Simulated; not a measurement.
# In2STe monolayer in a perpendicular field

Aim: how the In2STe monolayer screens a field along its normal, and what the field does to its bands. A positive field points along +c.

Program: an electronic-structure code. Level of theory: plane-wave DFT, PBE-D3(BJ), built-in PAW. Results are calculated unless marked as measured.

### Step 1. The starting structure

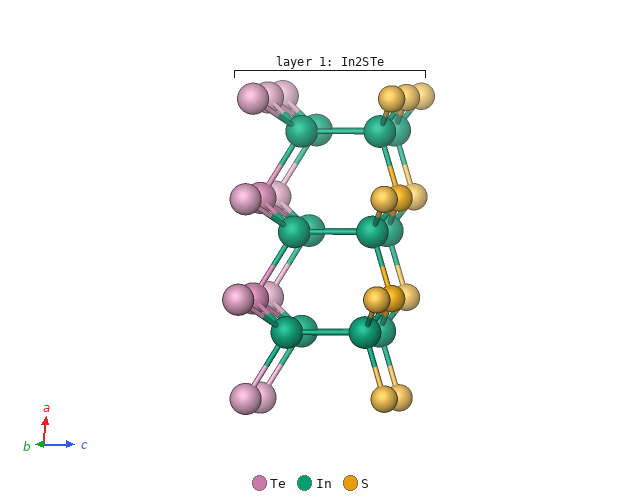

The starting structure, seen from the side, with the c axis across the page (tellurium pink, indium teal, sulfur orange). 2×1×1 cells are drawn. Some periodic images of atoms are drawn too.

The cell holds 4 atoms: 1 Te, 2 In and 1 S. Cell: a = 4.157 Å, b = 4.157 Å, c = 41.038 Å, α = 90.0°, β = 90.0°, γ = 120.0°. Vacuum lies along c.

Structure file:

```cif
data_structure
_symmetry_space_group_name_H-M 'P 1'
_symmetry_Int_Tables_number 1
_cell_length_a 4.1574
_cell_length_b 4.1574
_cell_length_c 41.0382
_cell_angle_alpha 90.000
_cell_angle_beta 90.000
_cell_angle_gamma 120.000
_cell_volume 614.28
loop_
_atom_site_label
_atom_site_type_symbol
_atom_site_fract_x
_atom_site_fract_y
_atom_site_fract_z
_atom_site_occupancy
Te1 Te 0.33333 0.66667 0.43862 1
In2 In 0.00000 0.00000 0.47515 1
In3 In 0.00000 0.00000 0.54435 1
S4 S 0.33333 0.66667 0.56138 1
```

### Step 2. Relaxing the slab

The starting cell is a guess, so the in-plane lattice and the atoms are relaxed first, with the slab cut off from its images along the normal.

The input, input.yaml:

```yaml
crystal:
  lattice:
    - [4.1574, 0.0, 0.0]
    - [-2.0787, 3.6004140137, 0.0]
    - [0.0, 0.0, 41.0382444636]
  atoms:
    - { symbol: Te, position: [0.3333333333, 0.6666666667, 0.4386152535] }
    - { symbol: In, position: [0.0, 0.0, 0.4751468229] }
    - { symbol: In, position: [0.0, 0.0, 0.5443505629] }
    - { symbol: S, position: [0.3333333333, 0.6666666667, 0.5613847465] }
  periodic: [true, true, false]
kpoints:
  mp_grid: { grid: [12, 12, 1] }
hamiltonian:
  xc: pbe
  dispersion: d3bj
scf:
  occupations: { method: fermi_dirac, width: 0.05 }
  convergence: { dr2_threshold: 1.0e-09 }
relax:
  f_tol: 0.004
  max_steps: 90
  cell: {}
output:
  write_potential: true
  write_density: true
  volumetric_format: npy
```

On the command line:

```
$ dft run input.yaml --threads 2 --pin off --max-ram 3072MiB --backend cpu --events-out ev --progress --plain --runs-dir out
```

Numbers of over 12 decimals in the logs are rounded to 6 here.

The program printed:

```text
Warning: relax.cell: scf.convergence.dr2_threshold = 1e-9 eV is looser than the 1.76874697525e-10 eV advised for a relaxation that steers and ends on the stress (1e-10 eV for each atom of the cell: 4, times the square of relax.cell.stress_2d_tol = 0.05 N/m over 15.0 Å (the atoms' height at the walk's start and 5 Å past either face), 3.325e-2 GPa, over a crystal's default 0.05). What an SCF threshold leaves in a stress goes as its square root, and in the free energy as the threshold itself, and one threshold admits the most on a small cell: [figures from the program's tests cut] Set scf.convergence.dr2_threshold to 1.76874697525e-10 eV or tighter. [rest of the remark cut]
Engine: dft, x86_64-unknown-linux-gnu
Pseudopotentials: kind: paw
Pseudopotential: Te, paw, valence charge 16, recommended cutoff 420 eV (normal), Te.paw
Pseudopotential: In, paw, valence charge 13, recommended cutoff 420 eV (normal), In.paw
Pseudopotential: S, paw, valence charge 6, recommended cutoff 420 eV (normal), S.paw
Functional definition: PBE
  parameter kappa = 0.804
  parameter beta = 0.066725
  exchange = pbe_x(kappa = kappa, mu = beta*pi^2/3)
  correlation = pbe_c(beta = beta)
Crystal: 4 atoms, lattice volume = 614.275 Å³
Basis set: ecut = 420 eV, 11843 PW (Γ), exchange–correlation on 60×60×576 points (8 copies of the dense FFT grid, shifted against one another)
Bands: 29, of which v1, the nominal top of the filled ones, is band 24 counted from 1 (23 counted from 0)
Symmetry: 6 space group operations
Space group: P3m1 (ITA 156), of the structure as read, at distance tolerance 8.5e-5 Å
k-points: 19 of 144 (time reversal used)
Non-local potential: Te, projectors of the file, l = 0: 2, l = 1: 2, l = 2: 2, l = 3: 2
Non-local potential: In, projectors of the file, l = 0: 2, l = 1: 2, l = 2: 2, l = 3: 2
Non-local potential: S, projectors of the file, l = 0: 2, l = 1: 2, l = 2: 2
PAW form: soft (Blöchl's): semilocal exchange-correlation on the pseudo side does not see the compensation charge
PAW one-centre angular grid: Te, 590 points (default); XC on 64 Gauss nodes
PAW one-centre angular grid: In, 590 points (default); XC on 64 Gauss nodes
PAW one-centre angular grid: S, 110 points (default); XC on 64 Gauss nodes
Initial density: superposition of atomic densities (neutral atoms: chi_scale 0, normalization atom), corrected by the library's trained network
Initial wavefunctions: pseudopotential atomic-orbital guess
Functional: x = pbe(κ = 0.804, μ = 0.219515), c = pbe(β = 0.066725)
SCF iter   1: F=—  HF=-19079.945108 eV  |F-HF|=—  |Δ(HF+E_count)|=         —  Δρ=7.55e-4  dr2=7.31e-3  ethr=1.77e-3  ⟨swp⟩=12.9  Hψ=3735  notcnv=0
preconditioner: auto → Resta (q_TF=auto, 1.784 Å⁻¹)  ε∞=1.5  [insulator: Δε(μ)=0.616 eV  Ē_g=13.272 eV  σ=0.050 eV  W_gap=1.00  n_scr=52 (ndim 8)  ℏωp=9.2 eV  f_vac=0.777  D(μ)=0.00/eV (n_scr^D=0)  ε∞_Penn≈1.5  vacuum switching on, ρ_ref=1.3e-2 e/Å³]
SCF iter   2: F=—  HF=-19079.947809 eV  |F-HF|=—  |Δ(HF+E_count)|=   2.70e-3  Δρ=5.59e-4  dr2=1.96e-2  ethr=1.52e-5  ⟨swp⟩=4.3  Hψ=1763  notcnv=0  defer=7
SCF iter   3: F=—  HF=-19079.947971 eV  |F-HF|=—  |Δ(HF+E_count)|=   1.62e-4  Δρ=3.85e-4  dr2=1.63e-2  ethr=1.52e-5  ⟨swp⟩=3.4  Hψ=904  notcnv=0  defer=7
SCF iter   4: F=—  HF=-19079.947332 eV  |F-HF|=—  |Δ(HF+E_count)|=   6.40e-4  Δρ=1.68e-4  dr2=1.97e-3  ethr=1.52e-5  ⟨swp⟩=1.7  Hψ=634  notcnv=0  defer=7
SCF iter   5: F=—  HF=-19079.947547 eV  |F-HF|=—  |Δ(HF+E_count)|=   2.15e-4  Δρ=5.52e-5  dr2=8.06e-5  ethr=4.10e-6  ⟨swp⟩=2.3  Hψ=803  notcnv=0  defer=7
SCF iter   6: F=—  HF=-19079.947529 eV  |F-HF|=—  |Δ(HF+E_count)|=   1.83e-5  Δρ=2.90e-5  dr2=7.65e-6  ethr=1.68e-7  ⟨swp⟩=3.0  Hψ=1047  notcnv=0  defer=7
SCF iter   7: F=—  HF=-19079.947527 eV  |F-HF|=—  |Δ(HF+E_count)|=   1.65e-6  Δρ=1.40e-5  dr2=1.97e-6  ethr=1.59e-8  ⟨swp⟩=2.9  Hψ=1154  notcnv=0  defer=7
SCF iter   8: F=—  HF=-19079.947452 eV  |F-HF|=—  |Δ(HF+E_count)|=   7.46e-5  Δρ=4.52e-6  dr2=1.24e-7  ethr=4.09e-9  ⟨swp⟩=2.8  Hψ=1084  notcnv=0  defer=7
SCF iter   9: F=—  HF=-19079.947453 eV  |F-HF|=—  |Δ(HF+E_count)|=   9.26e-8  Δρ=1.37e-6  dr2=1.32e-8  ethr=2.58e-10  ⟨swp⟩=2.9  Hψ=1122  notcnv=0  defer=7
SCF iter  10: F=-19079.947453 eV  HF=-19079.947453 eV  |F-HF|=1.73e-9  |Δ(HF+E_count)|=   8.25e-9  Δρ=3.09e-7  dr2=5.60e-10  ethr=2.08e-12  ⟨swp⟩=9.4  Hψ=4704  notcnv=0
SCF 1 converged in 10 iterations: F = -19079.947453 eV  dr2 = 5.60e-10
  greatest PAW one-centre occupation: 0.998 electrons in one spin orbital (limit 2), on the Te atom at site 0 (counted from 0), in its partial waves of l = 2
relax step   1: F+E_penalty+E_count = -19079.94745255 eV  Δ(F+E_penalty+E_count) = +0.000e0 eV  max|allowed force component| = 1.285e0 eV/Å  Δτ_max = 0.0000 Å  P = +1.865 N/m  Ω = 614.275 Å³  fix = [c, alpha, beta]  reactions: c +0.000 N/m  (10 SCF iters, accepted)
Crystal: 4 atoms, lattice volume = 615.231 Å³
Basis set: ecut = 420 eV, 11867 PW (Γ), exchange–correlation on 60×60×576 points (8 copies of the dense FFT grid, shifted against one another)
Initial density: handed on by an earlier stage of this run
Initial wavefunctions: those handed on with the density
iter 1 solved again at ethr=7.13e-4 eV; its pass at ethr=3.10e-3 eV (dr2=3.42e-1 eV) is discarded
SCF iter   1: F=—  HF=-19080.198518 eV  |F-HF|=—  |Δ(HF+E_count)|=         —  Δρ=3.02e-3  dr2=3.40e-1  ethr=7.13e-4  ⟨swp⟩=2.0  Hψ=4067  notcnv=0
preconditioner: auto → Resta (q_TF=auto, 1.783 Å⁻¹)  ε∞=1.5  [insulator: Δε(μ)=0.753 eV  Ē_g=13.153 eV  σ=0.050 eV  W_gap=1.00  n_scr=52 (ndim 8)  ℏωp=9.2 eV  f_vac=0.776  D(μ)=0.00/eV (n_scr^D=0)  ε∞_Penn≈1.5  vacuum switching on, ρ_ref=1.3e-2 e/Å³]
SCF iter   2: F=—  HF=-19080.300982 eV  |F-HF|=—  |Δ(HF+E_count)|=   1.02e-1  Δρ=4.30e-3  dr2=1.55e0  ethr=7.08e-4  ⟨swp⟩=6.2  Hψ=1271  notcnv=0  recentre
SCF iter   3: F=—  HF=-19080.159659 eV  |F-HF|=—  |Δ(HF+E_count)|=   1.41e-1  Δρ=1.98e-3  dr2=7.47e-2  ethr=7.08e-4  ⟨swp⟩=5.8  Hψ=1163  notcnv=0  defer=11
SCF iter   4: F=—  HF=-19080.147661 eV  |F-HF|=—  |Δ(HF+E_count)|=   1.20e-2  Δρ=7.45e-4  dr2=2.85e-3  ethr=1.56e-4  ⟨swp⟩=3.9  Hψ=1046  notcnv=0  defer=10
SCF iter   5: F=—  HF=-19080.147568 eV  |F-HF|=—  |Δ(HF+E_count)|=   9.27e-5  Δρ=2.03e-4  dr2=3.26e-4  ethr=5.95e-6  ⟨swp⟩=2.7  Hψ=1007  notcnv=0  defer=10
SCF iter   6: F=—  HF=-19080.147530 eV  |F-HF|=—  |Δ(HF+E_count)|=   3.80e-5  Δρ=7.30e-5  dr2=2.76e-5  ethr=6.79e-7  ⟨swp⟩=2.8  Hψ=955  notcnv=0  defer=10
SCF iter   7: F=—  HF=-19080.147560 eV  |F-HF|=—  |Δ(HF+E_count)|=   3.01e-5  Δρ=2.20e-5  dr2=2.60e-6  ethr=5.76e-8  ⟨swp⟩=2.9  Hψ=911  notcnv=0  defer=10
[...]
SCF iter   6: F=—  HF=-19080.164293 eV  |F-HF|=—  |Δ(HF+E_count)|=   1.45e-5  Δρ=5.48e-5  dr2=1.94e-5  ethr=2.31e-7  ⟨swp⟩=2.7  Hψ=1178  notcnv=0  defer=5
SCF iter   7: F=—  HF=-19080.164229 eV  |F-HF|=—  |Δ(HF+E_count)|=   6.44e-5  Δρ=1.33e-5  dr2=1.07e-6  ethr=4.04e-8  ⟨swp⟩=2.6  Hψ=1125  notcnv=0  defer=5
SCF iter   8: F=—  HF=-19080.164154 eV  |F-HF|=—  |Δ(HF+E_count)|=   7.50e-5  Δρ=3.36e-6  dr2=7.41e-8  ethr=2.23e-9  ⟨swp⟩=2.9  Hψ=1094  notcnv=0  defer=5
SCF iter   9: F=—  HF=-19080.164154 eV  |F-HF|=—  |Δ(HF+E_count)|=   3.68e-8  Δρ=8.85e-7  dr2=4.34e-9  ethr=1.54e-10  ⟨swp⟩=3.4  Hψ=1208  notcnv=0  defer=5
SCF iter  10: F=-19080.164154 eV  HF=-19080.164154 eV  |F-HF|=2.69e-10  |Δ(HF+E_count)|=   6.37e-9  Δρ=2.68e-7  dr2=5.21e-10  ethr=2.08e-12  ⟨swp⟩=11.3  Hψ=4163  notcnv=0
SCF 3 converged in 10 iterations: F = -19080.164154 eV  dr2 = 5.21e-10
relax step   3: F+E_penalty+E_count = -19080.16415412 eV  Δ(F+E_penalty+E_count) = -1.667e-2 eV  max|allowed force component| = 1.516e-1 eV/Å  Δτ_max = 0.0920 Å  P = -0.712 N/m  Ω = 605.470 Å³  energy of the carried Pulay correction = +3.545e-4 eV  fix = [c, alpha, beta]  reactions: c -0.000 N/m  (10 SCF iters, accepted)
[...]
relax step   4: F+E_penalty+E_count = -19080.16922612 eV  Δ(F+E_penalty+E_count) = -5.072e-3 eV  max|allowed force component| = 3.819e-2 eV/Å  Δτ_max = 0.0177 Å  P = -0.313 N/m  Ω = 602.259 Å³  energy of the carried Pulay correction = +4.856e-4 eV  fix = [c, alpha, beta]  reactions: c -0.000 N/m  (9 SCF iters, accepted)
[...]
relax step   5: F+E_penalty+E_count = -19080.17068380 eV  Δ(F+E_penalty+E_count) = -1.458e-3 eV  max|allowed force component| = 2.407e-2 eV/Å  Δτ_max = 0.0079 Å  P = -0.012 N/m  Ω = 597.206 Å³  energy of the carried Pulay correction = +6.937e-4 eV  fix = [c, alpha, beta]  reactions: c -0.000 N/m  (9 SCF iters, accepted)
[...]
relax step   6: F+E_penalty+E_count = -19080.17073064 eV  Δ(F+E_penalty+E_count) = -4.684e-5 eV  max|allowed force component| = 5.890e-4 eV/Å  Δτ_max = 0.0022 Å  P = -0.001 N/m  Ω = 597.077 Å³  energy of the carried Pulay correction = +6.991e-4 eV  fix = [c, alpha, beta]  reactions: c -0.000 N/m  (7 SCF iters, accepted)
Initial wavefunctions: pseudopotential atomic-orbital guess (no wavefunctions were taken with the density)
iter 1 solved again at ethr=1.04e-6 eV; its pass at ethr=3.10e-3 eV (dr2=5.00e-4 eV) is discarded
SCF iter   1: F=—  HF=-19080.170045 eV  |F-HF|=—  |Δ(HF+E_count)|=         —  Δρ=1.88e-5  dr2=4.10e-7  ethr=1.04e-6  ⟨swp⟩=5.4  Hψ=6024  notcnv=0
eigensolver tolerance schedule: the retry pair's looser diagonalisation over-reported the residual by 1218.43 of it (diagonalisation noise at 0.69 of the residual, at the tolerance the schedule requests for it); recorded, not acted on — ethr = c·dr2/N_el stays at c = 1.0e-1
preconditioner: auto → Resta (q_TF=auto, 1.792 Å⁻¹)  ε∞=1.5  [insulator: Δε(μ)=0.859 eV  Ē_g=13.172 eV  σ=0.050 eV  W_gap=1.00  n_scr=40 (ndim 8)  ℏωp=9.4 eV  f_vac=0.772  D(μ)=0.00/eV (n_scr^D=0)  ε∞_Penn≈1.5  vacuum switching on, ρ_ref=1.3e-2 e/Å³]
SCF iter   2: F=—  HF=-19080.170062 eV  |F-HF|=—  |Δ(HF+E_count)|=   1.71e-5  Δρ=8.79e-6  dr2=2.41e-7  ethr=8.54e-10  ⟨swp⟩=3.9  Hψ=1540  notcnv=0
SCF iter   3: F=—  HF=-19080.170063 eV  |F-HF|=—  |Δ(HF+E_count)|=   1.97e-7  Δρ=5.01e-6  dr2=1.42e-6  ethr=5.02e-10  ⟨swp⟩=3.6  Hψ=1154  notcnv=0  recentre
SCF iter   4: F=—  HF=-19080.170062 eV  |F-HF|=—  |Δ(HF+E_count)|=   1.13e-7  Δρ=2.30e-6  dr2=5.18e-8  ethr=5.02e-10  ⟨swp⟩=2.7  Hψ=841  notcnv=0
SCF iter   5: F=—  HF=-19080.170062 eV  |F-HF|=—  |Δ(HF+E_count)|=   3.85e-9  Δρ=7.46e-7  dr2=4.24e-9  ethr=1.08e-10  ⟨swp⟩=3.0  Hψ=1001  notcnv=0
SCF iter   6: F=-19080.170062 eV  HF=-19080.170062 eV  |F-HF|=8.73e-11  |Δ(HF+E_count)|=  2.33e-10  Δρ=2.41e-7  dr2=1.91e-10  ethr=2.08e-12  ⟨swp⟩=12.8  Hψ=4796  notcnv=0
SCF 7 converged in 6 iterations: F = -19080.170062 eV  dr2 = 1.91e-10
relax step   7: F+E_penalty+E_count = -19080.17006248 eV  Δ(F+E_penalty+E_count) = +6.682e-4 eV  max|allowed force component| = 5.244e-4 eV/Å  Δτ_max = 0.0000 Å  P = -0.002 N/m  Ω = 597.077 Å³  fix = [c, alpha, beta]  reactions: c -0.000 N/m  stress off target by 2.41e-3 N/m on what of the cell is left free  SCF on the basis re-selected at this cell (its energy is not comparable with the rows above)  (6 SCF iters)
basis re-selected at this cell: Δ(F+E_penalty+E_count) = +6.682e-4 eV, ΔP = -0.001 N/m vs the last step (what re-selecting the basis moved, of the pressure what is left beyond the Pulay correction that the steps carried, after the strain that the cell walked since its last selection, with what the two solves' SCF thresholds leave and, on support functions, any second-order correction that the steps lacked; it is no m [...]
WARN: The output density's exchange-correlation potential varies sharply where the density is thin. Do not read a vacuum level from v_tot or v_xc, or from such a field of the output density. On a cell that repeats whose density bears no net charge and no dipole along the vacuum's axis use v_es (v_loc + v_h of the components); under efield.dipole_correction with no amplitude use v_es + v_field, which holds any externa [...]
SCF converged after 6 iterations
Free energy (F): -19080.170062 eV
Harris-Foulkes:  -19080.170062 eV  (|F-HF|=8.73e-11)
Internal energy: -19080.170058 eV  (E = F + TS)
E sigma→0 (E₀):  -19080.170060 eV
Entropy (-TS):   -0.000004 eV (-0.001 meV/atom)
Fermi energy:    -4.875978 eV
--- Per-component energies (eV) ---
  E_band       = -988.938743
  E_kinetic    = 771.391420
  E_local      = -116431.859566  (includes V_loc(G=0)·N_el)
  E_nonlocal   = 452.882124
  E_hartree    = 57799.747639
  E_xc         = -650.804709
  E_vxc        = -388.467599  (∫ρ·V_xc dr)
  E_paw        = -13572.931288  (= ΣΔE_a)
  E_vpaw       = -992.381070  (= ΣTr[D̂ρ^β])
  E_aug_tail   = -0.000122  (compensation charges beyond the density's cutoff)
  E_ewald      = 52552.307288
  E_disp       = -0.902845  (pairwise vdW)
  E_smearing   = -0.000004  (= −TS)
  E_closure    = -0.000000  (closes the sum)
  Σ components = -19080.170062   (vs F -19080.170062, Δ=0.00e0)
--- Forces (eV/Å), atoms counted from 1 ---
  atom   1  Te     0.00000000     0.00000000    -0.00000337
  atom   2  In     0.00000000     0.00000000    -0.00052467
  atom   3  In    -0.00000000    -0.00000000     0.00015928
  atom   4  S      0.00000000     0.00000000     0.00036772
  max |Σ_I F_I| component: 1.04e-6 eV/Å
--- 2D stress c σ (N/m, compression-positive) ---
       -0.002412      -0.000000      -0.000000
       -0.000000      -0.002412      -0.000000
       -0.000000      -0.000000      -0.000000
  P = ½ c Tr σ = -0.0024 N/m
--- Band table (eV; the first three rows and the last of 19) ---
  k-point 0: bands = [... 20 lower, -7.1139, -6.0032, -5.3295, -5.3295, -4.4703, -2.5515, -1.1496, -1.1496, ... 1 higher]
  k-point 1: bands = [... 20 lower, -7.1797, -5.9772, -5.8289, -5.4422, -4.1661, -2.1930, -1.4823, -1.0622, ... 1 higher]
  k-point 2: bands = [... 20 lower, -7.3502, -6.8009, -5.8923, -5.7185, -3.6513, -2.3954, -1.3985, -0.8846, ... 1 higher]
  k-point 18: bands = [... 20 lower, -8.3997, -7.5770, -6.9756, -6.9668, -3.3892, -2.9940, -1.7517, -0.9069, ... 1 higher]
  the weakly bound empty levels are not read free of the cell's end (no_gap_told)
--- Relaxed structure (6 steps of the walk, 6 accepted, 1 SCFs on fresh bases) ---
  F+E_penalty+E_count = -19080.17006248 eV   max|allowed force component| = 5.244e-4 eV/Å   (the final SCF, on the basis selected at the relaxed cell)
  cell:  # Å, volume = 597.0768 Å³
    - [4.098788, -2.1690964135020763e-18, 0]
    - [-2.049394, 3.549654, 0]
    - [0, 0, 41.0382444636]
  atoms:
    - { symbol: Te, position: [0.333333, 0.666667, 0.436594] }
    - { symbol: In, position: [-5.531109001800584e-19, -3.700743415524894e-17, 0.473633] }
    - { symbol: In, position: [-9.63741927645929e-19, -3.700743415524895e-17, 0.541712] }
    - { symbol: S, position: [0.333333, 0.666667, 0.567558] }
```

Elapsed: 39 s, on 2 threads of AMD EPYC 9R45, shared host; peak memory 0.96 GiB.

Relaxation path:

```
step  energy less that of the first step (eV)  largest force component (eV/Å)  volume (Å³)
   1                                   0.0000                          1.2853       614.28
   2                                  -0.2000                          0.3484       615.23
   3                                  -0.2167                          0.1516       605.47
   4                                  -0.2218                          0.0382       602.26
   5                                  -0.2232                          0.0241       597.21
   6                                  -0.2233                          0.0006       597.08
  7*                                  -0.2226                          0.0005       597.08
```

Relaxation steps marked * repeat the geometry before them on a plane-wave basis chosen anew for their cell, so energy and pressure can jump there.

The run keeps the 6 symmetry operations that it works with, so distortions that break them were not tested.

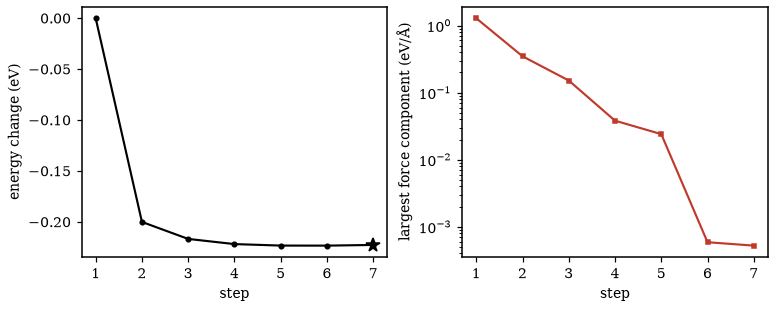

Energy and largest force along the relaxation. Stars mark steps on a basis chosen anew.

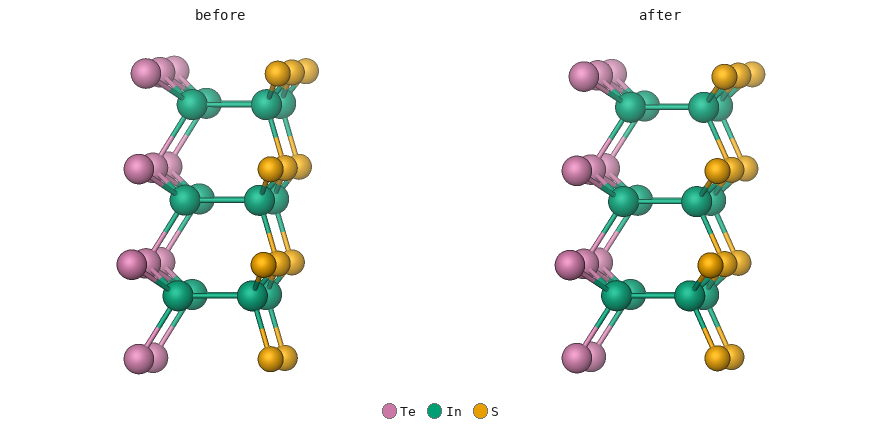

Before and after, at one scale.

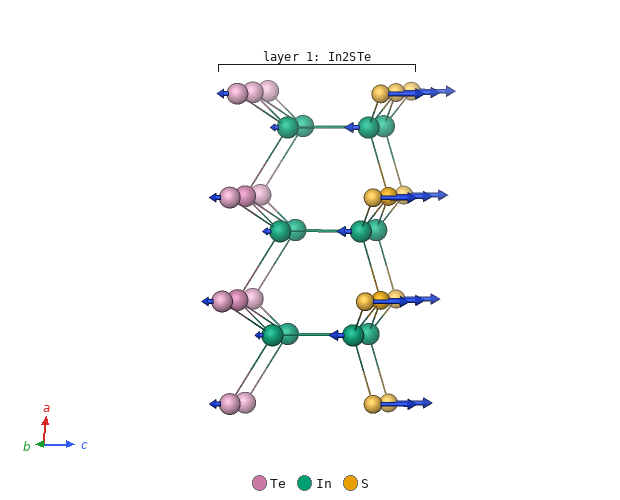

Displacements in the relaxation, exaggerated, measured against the changing cell; the longest in the cell stands for 0.25 Å. 2×1×1 cells are drawn. Some periodic images of atoms are drawn too.

```
cell as run  before  after  change
      a (Å)   4.157  4.099  -1.4 %
      b (Å)   4.157  4.099  -1.4 %
```

The atoms that moved most (Å, along periodic axes as changes of fractional coordinates times the final cell, across vacuum about the mean position):

```
atom     dx     dy      dz  length
  S4  0.000  0.000   0.253   0.253
 In3  0.000  0.000  -0.108   0.108
 Te1  0.000  0.000  -0.083   0.083
 In2  0.000  0.000  -0.062   0.062
```

Final coordinates:

```xyz
4
Lattice="4.0988 0.0000 0.0000 -2.0494 3.5497 0.0000 0.0000 0.0000 41.0382" Properties=species:S:1:pos:R:3
Te    0.0000    2.3664   17.9170
In    0.0000    0.0000   19.4371
In    0.0000    0.0000   22.2309
S     0.0000    2.3664   23.2916
```

The lattice constant a goes from 4.157 to 4.099 Å.

(Continued in part 2 of 2.)

[Logs are printed without paths, hosts, clocks, repeated set-up lines and the standing remarks that a program may print on its own settings, such as how far it seeks lower states.]

[Hosts, paths, dates, database ids (printed as entryN), source tags and the programs' standing remarks are cut or masked in the printed files.]

[Maps of the electrostatic potential energy from the program leave out the sawtooth potential of an applied field or a dipole correction, so their vacuum need not be flat; planar profiles and work functions include it.]
